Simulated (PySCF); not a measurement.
**C3H7Si, doublet, SMILES `[SiH2]C1CC1`: what the electrons do**

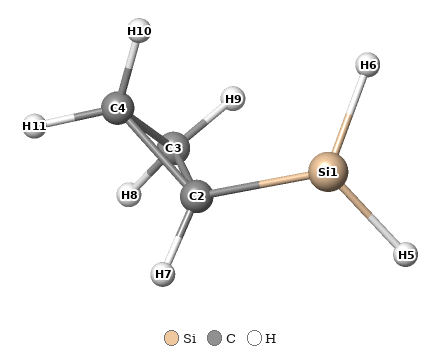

The molecule, with its atoms numbered as below. No frequency check shows the geometry to be a minimum.

Cartesian coordinates (Å):

```
Si1     -1.4831    0.0919    0.0300
C2       0.2846   -0.0732   -0.5745
C3       1.3161   -0.7363    0.3035
C4       1.3805    0.7344    0.0600
H5      -2.3300   -1.0124   -0.4027
H6      -1.5645    0.3669    1.4596
H7       0.4036   -0.2557   -1.6371
H8       2.0580   -1.3688   -0.1623
H9       1.0141   -1.0792    1.2825
H10      1.1242    1.3953    0.8755
H11      2.1713    1.1176   -0.5687
```

## 1. Bonding charge

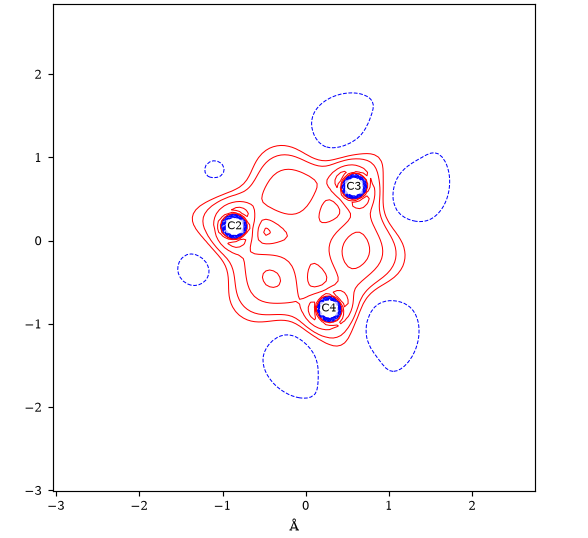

Deformation density (molecule less spherical, spin-averaged free atoms) in the plane of C2, C3 and C4; contours at ±0.05 to ±0.8 e/Å³; solid red lines: gain, dashed blue lines: loss.

Computed with PySCF, PBE/def2-SVPD, geometry: GFN2-xTB. The stability of the open-shell solution wasn't checked. GFN2-xTB doesn't know the spin state, so this open-shell geometry is rough.

Describe the bonding that the map shows.

Answer. C3–C4: +0.32 e/Å³ at the bond critical point (bond length 1.49 Å). C2–C4: +0.28 e/Å³ at the bond critical point (bond length 1.50 Å). C2–C3: +0.26 e/Å³ at the bond critical point (bond length 1.51 Å). In all, 2.2 electrons gather in the regions of gain relative to the promolecule.

## 2. Local ionisation energy

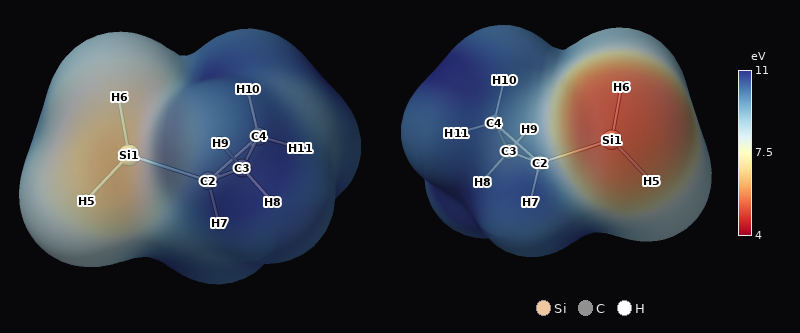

Average local ionisation energy on the surface of electron density 0.001 a.u. (back view left, front view right).

Locate the minima of the map.

Answer. The lowest value is 4.9 eV, 2.5 Å from Si1. Further minima include 7.1 eV, near H5 (2.10 Å), H6 (2.14 Å) and Si1 (2.30 Å); 9.4 eV, off the C3–C4 bond (2.1 to 2.2 Å from its atoms); 10.0 eV, 1.4 Å from H8. For comparison, the highest occupied orbital lies at −4.5 eV.

What volume does the surface enclose, and what is the dipole moment?

Answer. About 119 Å³; the dipole moment is 1.1 D.

## 3. Spin density

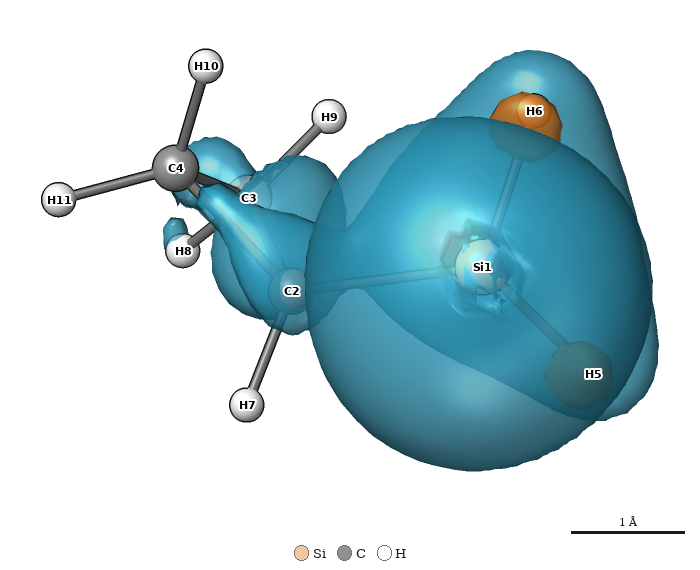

Spin density ρα − ρβ at ±0.01 e/Å³ (light blue: excess α, orange: excess β).

Give the atomic spin populations that go with this picture.

Answer. Hirshfeld spin populations: Si1 +0.81, H5 +0.05 and H6 +0.04. ⟨S²⟩ = 0.75, as for a pure state.

## 4. Removing or adding an electron

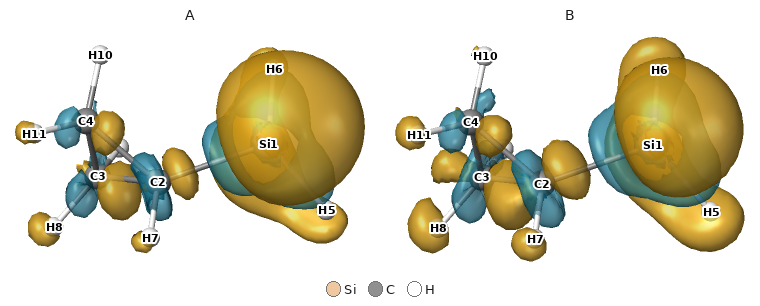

The two Fukui functions at ±0.03 e/Å³ (yellow positive, teal negative).

Method: M06-2X/def2-SVP; geometry: GFN2-xTB; program: PySCF. GFN2-xTB doesn't know the spin state, so this open-shell geometry is rough.

Which panel is f⁻ (electron removed) and which f⁺ (electron added)?

Answer. A is f⁺, B is f⁻. f⁻ (Hirshfeld-condensed) is largest on Si1 (0.52); the vertical ionisation energy is 7.69 eV (to the singlet cation, which needn't be its lowest state). f⁺ (Hirshfeld-condensed) is largest on Si1 (0.59); the vertical electron affinity is −0.05 eV (to the singlet anion, which needn't be its lowest state; negative, but this basis has no diffuse functions, so it doesn't show that the anion is unbound).

Of two timed runs behind this (inputs of 11 atoms), the shorter took 32 s of wall time and the longer 60 s, on one thread of Intel Xeon Platinum 8375C (Ice Lake). The hosts were shared, so the times are rough.
